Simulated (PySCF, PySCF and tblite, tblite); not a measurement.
**C2H8O2SSi2: conformers and averaged spectra**

Which conformers does C2H8O2SSi2 (`CC(=O)O[SiH2][SiH2]S`) populate, and what do their averaged NMR parameters look like?

Computed with tblite 0.8.0 (tight binding) and PySCF 2.14.0 (DFT, with response routines of our own); each step states its level. Atoms count from 0 throughout.

### 1 The molecule as given

15 atoms, charge 0, multiplicity 1; geometry from: MMFF94s geometry.

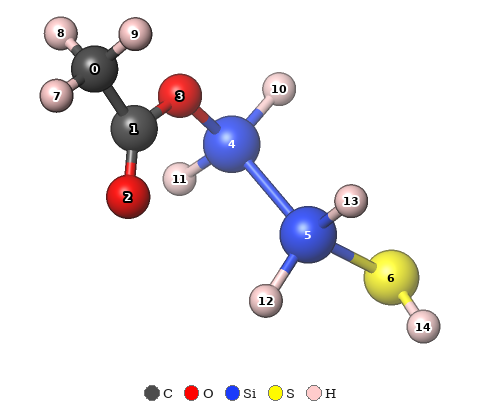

The starting geometry (carbon dark grey, oxygen red, silicon blue, sulfur yellow, hydrogen pink), atoms numbered.

### 2 GFN2-xTB relaxation, conformer 1

The job: settings as JSON, then the geometry in Å.

```
{"job": {"xc": "GFN2-xTB", "basis": "xTB", "kind": "relax"}, "charge": 0, "multiplicity": 1}
C     -3.030600     0.073000     0.251100
C     -1.645400     0.027300    -0.295300
O     -1.262800    -0.748000    -1.160300
O     -0.861900     0.936600     0.346100
Si     0.734200     1.192000    -0.014200
Si     2.002600    -0.742400     0.005200
S      4.114400    -0.295100    -0.023800
H     -3.659400    -0.628200    -0.293000
H     -3.446200     1.075900     0.117400
H     -3.044700    -0.202800     1.313400
H      1.266400     2.147100     0.984900
H      0.810500     1.877400    -1.337300
H      1.736300    -1.629100    -1.142700
H      1.752400    -1.513500     1.251700
H      4.529700    -1.562300    -0.024900
```

Launch:

```sh
OMP_NUM_THREADS=1 python ens_run.py task.json out
```

This one command runs the whole study; its stages follow in the order run.

Log:

```text
step      E/eV     max force
  0    -633.46958    2.148
  1    -633.53598    2.178
  2    -633.58798    0.790
  3    -633.61014    0.472
  4    -633.62871    0.494
  5    -633.64212    0.425
  6    -633.65782    0.418
  7    -633.67043    0.362
  8    -633.68149    0.281
  9    -633.68890    0.243
 10    -633.69346    0.140
 11    -633.69660    0.132
 12    -633.69935    0.128
 13    -633.70171    0.127
 14    -633.70353    0.093
 15    -633.70469    0.073
 16    -633.70545    0.073
 17    -633.70615    0.078
 18    -633.70697    0.077
 19    -633.70799    0.094
 20    -633.70904    0.095
 21    -633.70984    0.064
 22    -633.71037    0.061
 23    -633.71087    0.065
 24    -633.71152    0.078
 25    -633.71244    0.092
 26    -633.71356    0.094
 27    -633.71462    0.077
 28    -633.71542    0.062
 29    -633.71605    0.061
 30    -633.71667    0.068
 31    -633.71734    0.081
 32    -633.71800    0.064
 33    -633.71856    0.060
 34    -633.71900    0.062
 35    -633.71941    0.061
 36    -633.71995    0.082
 37    -633.72073    0.083
 38    -633.72162    0.079
 39    -633.72234    0.062
 40    -633.72292    0.060
 41    -633.72366    0.084
 42    -633.72481    0.114
 43    -633.72655    0.132
 44    -633.72876    0.177
 45    -633.73162    0.187
 46    -633.73542    0.428
 47    -633.73856    0.399
 48    -633.73313    1.273
 49    -633.74559    0.373
 50    -633.75507    0.278
 51    -633.75957    0.115
 52    -633.75917    0.648
 53    -633.76613    0.122
 54    -633.76842    0.122
 55    -633.77486    0.167
 56    -633.77649    0.181
 57    -633.77910    0.115
 58    -633.78053    0.085
 59    -633.78218    0.148
 60    -633.78391    0.194
 61    -633.78564    0.179
 62    -633.78662    0.098
 63    -633.78728    0.065
 64    -633.78783    0.065
 65    -633.78859    0.072
 66    -633.78968    0.081
 67    -633.79094    0.084
 68    -633.79197    0.070
 69    -633.79263    0.063
 70    -633.79313    0.065
 71    -633.79380    0.069
 72    -633.79480    0.107
 73    -633.79602    0.114
 74    -633.79713    0.089
 75    -633.79786    0.070
 76    -633.79838    0.078
 77    -633.79894    0.072
 78    -633.79957    0.059
 79    -633.80008    0.052
 80    -633.80062    0.067
 81    -633.80104    0.059
 82    -633.80131    0.033
 83    -633.80131    0.033
 84    -633.80140    0.030
 85    -633.80161    0.042
 86    -633.80171    0.035
 87    -633.80189    0.059
 88    -633.80213    0.048
 89    -633.80224    0.033
 90    -633.80238    0.037
 91    -633.80255    0.055
 92    -633.80277    0.060
 93    -633.80300    0.047
 94    -633.80318    0.034
 95    -633.80332    0.028
 96    -633.80345    0.037
 97    -633.80363    0.049
 98    -633.80387    0.059
 99    -633.80412    0.047
100    -633.80433    0.038
101    -633.80449    0.033
102    -633.80465    0.033
103    -633.80482    0.036
104    -633.80499    0.032
105    -633.80512    0.026
106    -633.80524    0.030
107    -633.80537    0.031
108    -633.80554    0.032
109    -633.80571    0.033
110    -633.80587    0.026
111    -633.80601    0.030
112    -633.80615    0.031
113    -633.80632    0.034
114    -633.80652    0.040
115    -633.80677    0.039
116    -633.80703    0.040
117    -633.80729    0.038
118    -633.80752    0.039
119    -633.80774    0.039
120    -633.80795    0.040
121    -633.80815    0.035
122    -633.80835    0.041
123    -633.80855    0.046
124    -633.80877    0.040
125    -633.80900    0.032
126    -633.80918    0.031
127    -633.80928    0.020
128    -633.80936    0.021
129    -633.80945    0.023
130    -633.80959    0.038
131    -633.80978    0.046
132    -633.80994    0.040
133    -633.81000    0.024
134    -633.81007    0.020
135    -633.81012    0.021
136    -633.81023    0.021
137    -633.81032    0.019
138    -633.81039    0.015
139    -633.81041    0.014
140    -633.81044    0.014
141    -633.81047    0.013
142    -633.81051    0.015
143    -633.81054    0.013
144    -633.81057    0.014
145    -633.81060    0.015
146    -633.81064    0.015
147    -633.81068    0.019
148    -633.81071    0.019
149    -633.81075    0.014
150    -633.81078    0.012
151    -633.81081    0.016
152    -633.81085    0.016
153    -633.81089    0.020
154    -633.81094    0.017
155    -633.81100    0.015
156    -633.81103    0.017
157    -633.81105    0.014
158    -633.81107    0.013
159    -633.81111    0.018
160    -633.81118    0.028
161    -633.81127    0.031
162    -633.81135    0.022
163    -633.81141    0.017
164    -633.81146    0.017
165    -633.81151    0.015
166    -633.81155    0.014
167    -633.81159    0.016
168    -633.81162    0.014
169    -633.81164    0.012
170    -633.81166    0.007
171    -633.81168    0.008
172    -633.81170    0.011
173    -633.81172    0.016
174    -633.81176    0.016
175    -633.81179    0.013
176    -633.81181    0.010
177    -633.81183    0.012
178    -633.81185    0.013
179    -633.81188    0.016
180    -633.81193    0.023
181    -633.81200    0.023
182    -633.81208    0.023
183    -633.81215    0.028
184    -633.81226    0.034
185    -633.81237    0.037
186    -633.81255    0.083
187    -633.81281    0.048
188    -633.81300    0.027
189    -633.81321    0.051
190    -633.81331    0.023
191    -633.81339    0.022
192    -633.81344    0.016
193    -633.81350    0.016
194    -633.81355    0.014
195    -633.81360    0.020
196    -633.81364    0.022
197    -633.81369    0.028
198    -633.81375    0.026
199    -633.81383    0.022
200    -633.81386    0.048
201    -633.81394    0.022
202    -633.81399    0.021
203    -633.81412    0.033
204    -633.81421    0.021
205    -633.81428    0.023
206    -633.81429    0.034
207    -633.81435    0.018
208    -633.81438    0.014
209    -633.81445    0.015
210    -633.81449    0.013
211    -633.81452    0.012
212    -633.81455    0.010
213    -633.81457    0.012
214    -633.81458    0.015
215    -633.81460    0.012
216    -633.81461    0.009
217    -633.81463    0.009
218    -633.81464    0.008
219    -633.81466    0.010
220    -633.81467    0.009
221    -633.81469    0.007
222    -633.81470    0.007
223    -633.81471    0.008
224    -633.81472    0.007
225    -633.81473    0.005
226    -633.81474    0.005
227    -633.81474    0.005
228    -633.81474    0.005
229    -633.81475    0.004
```

Gain 0.345 eV; displacement 0.57 Å root mean square.

GFN2-xTB relaxation, conformer 2:

The job: settings as JSON, then the geometry in Å.

```
{"job": {"xc": "GFN2-xTB", "basis": "xTB", "kind": "relax"}, "charge": 0, "multiplicity": 1}
C      2.946600     0.377200     0.562800
C      1.650100    -0.131100    -0.025600
O      1.520200    -0.459200    -1.183900
O      0.693500    -0.167200     0.932000
Si    -0.842000    -0.750700     0.679900
Si    -1.908400     0.285900    -1.114100
S     -4.024700    -0.077500    -1.059600
H      3.719300     0.377400    -0.203800
H      3.265700    -0.268900     1.385500
H      2.796500     1.405600     0.916600
H     -1.634600    -0.488900     1.904400
H     -0.795400    -2.229300     0.508400
H     -1.404300    -0.175200    -2.420000
H     -1.719900     1.760100    -1.013700
H     -4.267000     0.549800     0.109100
```

Log:

```text
step      E/eV     max force
  0    -633.44245    1.399
  1    -633.51250    0.997
  2    -633.55679    1.048
  3    -633.57713    0.425
  4    -633.59505    0.522
  5    -633.61645    0.515
  6    -633.63146    0.490
  7    -633.64750    0.324
  8    -633.65979    0.299
  9    -633.66832    0.258
 10    -633.67277    0.132
 11    -633.67550    0.124
 12    -633.67769    0.161
 13    -633.67967    0.118
 14    -633.68120    0.087
 15    -633.68221    0.077
 16    -633.68294    0.074
 17    -633.68363    0.072
 18    -633.68441    0.071
 19    -633.68522    0.067
 20    -633.68595    0.074
 21    -633.68655    0.067
 22    -633.68707    0.055
 23    -633.68764    0.073
 24    -633.68842    0.090
 25    -633.68954    0.104
 26    -633.69103    0.130
 27    -633.69273    0.113
 28    -633.69448    0.113
 29    -633.69624    0.129
 30    -633.69806    0.121
 31    -633.69975    0.120
 32    -633.70108    0.109
 33    -633.70205    0.084
 34    -633.70282    0.063
 35    -633.70364    0.069
 36    -633.70461    0.096
 37    -633.70563    0.097
 38    -633.70655    0.076
 39    -633.70734    0.074
 40    -633.70813    0.082
 41    -633.70916    0.091
 42    -633.71054    0.115
 43    -633.71205    0.122
 44    -633.71313    0.293
 45    -633.71489    0.105
 46    -633.71735    0.109
 47    -633.72143    0.225
 48    -633.72554    0.204
 49    -633.72841    0.129
 50    -633.72905    0.606
 51    -633.73362    0.171
 52    -633.73655    0.105
 53    -633.74421    0.258
 54    -633.74874    0.300
 55    -633.75159    0.139
 56    -633.75287    0.158
 57    -633.75355    0.063
 58    -633.75425    0.058
 59    -633.75624    0.144
 60    -633.75694    0.141
 61    -633.75879    0.087
 62    -633.75982    0.090
 63    -633.76088    0.105
 64    -633.76204    0.138
 65    -633.76352    0.142
 66    -633.76478    0.112
 67    -633.76561    0.117
 68    -633.76616    0.110
 69    -633.76675    0.106
 70    -633.76737    0.091
 71    -633.76804    0.062
 72    -633.76842    0.035
 73    -633.76842    0.035
 74    -633.76852    0.030
 75    -633.76868    0.043
 76    -633.76876    0.037
 77    -633.76891    0.059
 78    -633.76917    0.056
 79    -633.76932    0.038
 80    -633.76956    0.039
 81    -633.76982    0.070
 82    -633.77020    0.090
 83    -633.77066    0.080
 84    -633.77116    0.061
 85    -633.77160    0.048
 86    -633.77203    0.075
 87    -633.77251    0.091
 88    -633.77311    0.084
 89    -633.77378    0.061
 90    -633.77444    0.059
 91    -633.77497    0.078
 92    -633.77543    0.083
 93    -633.77589    0.071
 94    -633.77633    0.051
 95    -633.77673    0.045
 96    -633.77709    0.056
 97    -633.77746    0.063
 98    -633.77782    0.057
 99    -633.77810    0.037
100    -633.77827    0.031
101    -633.77842    0.030
102    -633.77863    0.041
103    -633.77891    0.045
104    -633.77921    0.043
105    -633.77942    0.039
106    -633.77958    0.035
107    -633.77973    0.039
108    -633.77991    0.044
109    -633.78010    0.034
110    -633.78029    0.033
111    -633.78037    0.029
112    -633.78051    0.025
113    -633.78062    0.028
114    -633.78074    0.034
115    -633.78086    0.038
116    -633.78098    0.027
117    -633.78108    0.021
118    -633.78116    0.026
119    -633.78123    0.027
120    -633.78130    0.021
121    -633.78138    0.024
122    -633.78148    0.028
123    -633.78159    0.031
124    -633.78173    0.033
125    -633.78186    0.031
126    -633.78195    0.027
127    -633.78202    0.027
128    -633.78208    0.027
129    -633.78215    0.023
130    -633.78223    0.020
131    -633.78228    0.016
132    -633.78231    0.015
133    -633.78234    0.018
134    -633.78239    0.018
135    -633.78244    0.021
136    -633.78249    0.026
137    -633.78254    0.025
138    -633.78260    0.021
139    -633.78268    0.024
140    -633.78278    0.025
141    -633.78287    0.021
142    -633.78293    0.021
143    -633.78298    0.024
144    -633.78305    0.025
145    -633.78318    0.038
146    -633.78333    0.036
147    -633.78345    0.032
148    -633.78353    0.020
149    -633.78360    0.019
150    -633.78365    0.023
151    -633.78375    0.038
152    -633.78388    0.041
153    -633.78400    0.028
154    -633.78407    0.023
155    -633.78413    0.020
156    -633.78417    0.020
157    -633.78422    0.026
158    -633.78428    0.018
159    -633.78436    0.022
160    -633.78441    0.018
161    -633.78445    0.014
162    -633.78448    0.015
163    -633.78452    0.018
164    -633.78456    0.023
165    -633.78460    0.028
166    -633.78465    0.022
167    -633.78468    0.016
168    -633.78471    0.015
169    -633.78474    0.015
170    -633.78477    0.017
171    -633.78480    0.013
172    -633.78482    0.014
173    -633.78485    0.016
174    -633.78488    0.023
175    -633.78493    0.024
176    -633.78498    0.025
177    -633.78504    0.028
178    -633.78510    0.022
179    -633.78514    0.018
180    -633.78516    0.012
181    -633.78518    0.009
182    -633.78519    0.009
183    -633.78521    0.008
184    -633.78522    0.012
185    -633.78524    0.012
186    -633.78526    0.011
187    -633.78528    0.010
188    -633.78530    0.012
189    -633.78532    0.013
190    -633.78535    0.017
191    -633.78540    0.017
192    -633.78547    0.019
193    -633.78554    0.018
194    -633.78560    0.014
195    -633.78564    0.029
196    -633.78569    0.022
197    -633.78575    0.015
198    -633.78585    0.015
199    -633.78588    0.015
200    -633.78594    0.014
201    -633.78601    0.015
202    -633.78609    0.021
203    -633.78616    0.024
204    -633.78621    0.026
205    -633.78625    0.015
206    -633.78629    0.013
207    -633.78637    0.020
208    -633.78641    0.023
209    -633.78648    0.020
210    -633.78653    0.021
211    -633.78660    0.027
212    -633.78667    0.027
213    -633.78676    0.020
214    -633.78679    0.046
215    -633.78689    0.023
216    -633.78695    0.018
217    -633.78709    0.025
218    -633.78714    0.024
219    -633.78720    0.012
220    -633.78723    0.012
221    -633.78725    0.011
222    -633.78727    0.010
223    -633.78730    0.014
224    -633.78731    0.007
225    -633.78732    0.010
226    -633.78733    0.012
227    -633.78734    0.011
228    -633.78735    0.009
229    -633.78736    0.007
230    -633.78737    0.006
231    -633.78738    0.008
232    -633.78739    0.009
233    -633.78740    0.009
234    -633.78741    0.009
235    -633.78742    0.008
236    -633.78743    0.008
237    -633.78744    0.008
238    -633.78745    0.008
239    -633.78746    0.007
240    -633.78747    0.008
241    -633.78748    0.009
242    -633.78749    0.009
243    -633.78750    0.006
244    -633.78750    0.007
245    -633.78751    0.007
246    -633.78752    0.006
247    -633.78752    0.004
248    -633.78752    0.004
```

The energy fell by 0.345 eV, and the atoms moved 0.58 Å (root mean square).

### 3 Shieldings, conformer 1: B3LYP/pcSseg-1 in acetone

The job: settings as JSON, then the geometry in Å.

```
{"job": {"xc": "B3LYP", "basis": "pcSseg-1", "solvent": "acetone", "kind": "nmr", "pop": true}, "charge": 0, "multiplicity": 1}
C     -2.897404     0.001547     0.125056
C     -1.397723    -0.055961     0.055122
O     -0.773356    -1.089651    -0.035952
O     -0.826181     1.120250     0.102673
Si     0.841991     1.382540     0.047135
Si     1.722785    -0.739385    -0.122387
S      3.880488    -0.388130    -0.196996
H     -3.312183    -1.000159     0.070578
H     -3.270335     0.609051    -0.696651
H     -3.192763     0.480764     1.056050
H      1.015359     2.145683     1.283887
H      0.912659     2.292887    -1.096567
H      1.478227    -1.472518    -1.365204
H      1.584952    -1.620166     1.038333
H      4.229070    -1.658764    -0.286988
```

Log:

```text
coarse grid: 14176 points
cycle   1  E = -1208.4924295480  dE =  8.701e-01  |g| = 1.007e+00  |ddm| = 3.514e+00
cycle   2  E = -1208.1566955346  dE =  3.357e-01  |g| = 1.687e+00  |ddm| = 1.843e+00
cycle   3  E = -1208.6642318465  dE = -5.075e-01  |g| = 2.474e-01  |ddm| = 1.309e+00
cycle   4  E = -1208.6747397476  dE = -1.051e-02  |g| = 8.769e-02  |ddm| = 2.125e-01
cycle   5  E = -1208.6758487347  dE = -1.109e-03  |g| = 3.065e-02  |ddm| = 6.565e-02
cycle   6  E = -1208.6760454468  dE = -1.967e-04  |g| = 3.221e-03  |ddm| = 2.685e-02
cycle   7  E = -1208.6760474490  dE = -2.002e-06  |g| = 9.372e-04  |ddm| = 3.384e-03
final grid: 123408 points
cycle   8  E = -1208.7392779411  dE = -1.772e-05  |g| = 5.577e-03  |ddm| = 1.547e-02
cycle   9  E = -1208.7392706707  dE =  7.270e-06  |g| = 8.330e-03  |ddm| = 8.767e-03
cycle  10  E = -1208.7392840472  dE = -1.338e-05  |g| = 1.546e-03  |ddm| = 5.562e-03
cycle  11  E = -1208.7392844681  dE = -4.209e-07  |g| = 2.592e-04  |ddm| = 1.058e-03
cycle  12  E = -1208.7392844782  dE = -1.015e-08  |g| = 1.105e-04  |ddm| = 2.430e-04
cycle  13  E = -1208.7392844803  dE = -2.099e-09  |g| = 2.402e-05  |ddm| = 7.853e-05
cycle  14  E = -1208.7392844805  dE = -1.100e-10  |g| = 2.940e-06  |ddm| = 2.257e-05
converged SCF energy = -1208.7392844805

GIAO shielding tensors (ppm)
atom      isotropic    diamagn.    paramagn.     s11        s22        s33       span
  0 C      156.987     248.110     -91.122    135.351    145.619    189.992     54.641
  1 C       -2.735     251.974    -254.709    -94.179     13.686     72.288    166.466
  2 O      -80.495     408.636    -489.131   -332.724   -158.143    249.382    582.107
  3 O      139.054     404.076    -265.022      0.087    170.880    246.194    246.108
  4 Si     367.518     880.918    -513.400    335.014    344.547    422.993     87.980
  5 Si     412.795     878.582    -465.787    397.892    414.023    426.470     28.578
  6 S      741.068    1057.069    -316.001    658.651    671.805    892.748    234.097
  7 H       29.817      28.054       1.763     25.436     28.730     35.284      9.848
  8 H       29.336      27.754       1.582     25.709     28.222     34.077      8.369
  9 H       29.323      27.734       1.589     25.734     28.168     34.069      8.335
 10 H       26.840      29.883      -3.043     22.894     25.958     31.666      8.772
 11 H       26.840      29.880      -3.040     22.895     25.959     31.665      8.770
 12 H       26.592      30.960      -4.369     21.308     27.181     31.286      9.978
 13 H       26.593      30.961      -4.368     21.320     27.176     31.283      9.963
 14 H       31.561      29.161       2.400     23.438     27.768     43.476     20.038
```

Run time: 76 s. Hardware: 1 thread of Intel Xeon at 2.50GHz, shared host; peak memory 0.89 GiB.

Key values: HOMO -6.84 eV, LUMO -0.83 eV; dipole 4.03 D.

### 4 Shieldings, conformer 2: B3LYP/pcSseg-1 in acetone

The job: settings as JSON, then the geometry in Å.

```
{"job": {"xc": "B3LYP", "basis": "pcSseg-1", "solvent": "acetone", "kind": "nmr", "pop": false}, "charge": 0, "multiplicity": 1}
C      2.850898     0.297466     0.403034
C      1.389995     0.169888     0.077827
O      0.886733     0.622900    -0.925637
O      0.706122    -0.479769     0.986077
Si    -0.948537    -0.796119     0.898528
Si    -1.602039     0.198324    -1.084517
S     -3.737950    -0.185480    -1.353042
H      3.364598     0.829101    -0.391965
H      3.277024    -0.695544     0.529151
H      2.961504     0.831463     1.344606
H     -1.382830    -0.211626     2.171089
H     -0.934229    -2.253758     1.029051
H     -1.125151    -0.422624    -2.313707
H     -1.535627     1.659935    -1.118114
H     -4.174924     0.443834    -0.274292
```

Log:

```text
coarse grid: 14176 points
cycle   1  E = -1208.4941429687  dE =  8.639e-01  |g| = 1.007e+00  |ddm| = 3.512e+00
cycle   2  E = -1208.1588275249  dE =  3.353e-01  |g| = 1.686e+00  |ddm| = 1.835e+00
cycle   3  E = -1208.6662417815  dE = -5.074e-01  |g| = 2.459e-01  |ddm| = 1.301e+00
cycle   4  E = -1208.6766496887  dE = -1.041e-02  |g| = 8.670e-02  |ddm| = 2.099e-01
cycle   5  E = -1208.6777281051  dE = -1.078e-03  |g| = 3.047e-02  |ddm| = 6.521e-02
cycle   6  E = -1208.6779250146  dE = -1.969e-04  |g| = 3.144e-03  |ddm| = 2.711e-02
cycle   7  E = -1208.6779269404  dE = -1.926e-06  |g| = 8.128e-04  |ddm| = 3.408e-03
final grid: 123408 points
cycle   8  E = -1208.7413209407  dE = -1.757e-05  |g| = 5.567e-03  |ddm| = 1.625e-02
cycle   9  E = -1208.7413125186  dE =  8.422e-06  |g| = 8.744e-03  |ddm| = 8.770e-03
cycle  10  E = -1208.7413267422  dE = -1.422e-05  |g| = 1.465e-03  |ddm| = 5.798e-03
cycle  11  E = -1208.7413271242  dE = -3.820e-07  |g| = 2.729e-04  |ddm| = 1.014e-03
cycle  12  E = -1208.7413271356  dE = -1.136e-08  |g| = 1.041e-04  |ddm| = 2.407e-04
cycle  13  E = -1208.7413271375  dE = -1.964e-09  |g| = 2.206e-05  |ddm| = 7.846e-05
cycle  14  E = -1208.7413271376  dE = -8.504e-11  |g| = 2.968e-06  |ddm| = 2.155e-05
converged SCF energy = -1208.7413271376

GIAO shielding tensors (ppm)
atom      isotropic    diamagn.    paramagn.     s11        s22        s33       span
  0 C      157.090     248.086     -90.997    135.555    145.713    190.001     54.446
  1 C       -2.518     251.974    -254.491    -93.596     13.855     72.188    165.785
  2 O      -80.195     408.386    -488.581   -333.457   -158.253    251.124    584.581
  3 O      133.081     404.666    -271.585     -1.515    165.589    235.170    236.686
  4 Si     373.746     881.570    -507.824    338.021    359.495    423.722     85.701
  5 Si     413.746     878.697    -464.951    384.017    424.610    432.612     48.594
  6 S      739.011    1057.120    -318.109    663.624    678.434    874.975    211.351
  7 H       29.829      27.936       1.893     25.462     28.725     35.299      9.836
  8 H       29.355      27.800       1.555     25.725     28.255     34.087      8.362
  9 H       29.348      27.949       1.399     25.762     28.190     34.092      8.330
 10 H       26.991      30.702      -3.711     23.096     26.166     31.710      8.615
 11 H       26.966      30.311      -3.344     23.076     26.079     31.744      8.668
 12 H       27.005      30.243      -3.238     22.338     27.480     31.197      8.859
 13 H       26.526      30.815      -4.289     20.955     27.312     31.310     10.355
 14 H       31.778      30.643       1.135     23.893     28.322     43.120     19.227
```

Run time: 66 s. Hardware: 1 thread of Intel Xeon at 2.50GHz, shared host; peak memory 0.92 GiB.

In short: HOMO -6.80 eV, LUMO -0.63 eV; dipole 5.02 D.

(Part 1 of 2 ends here.)
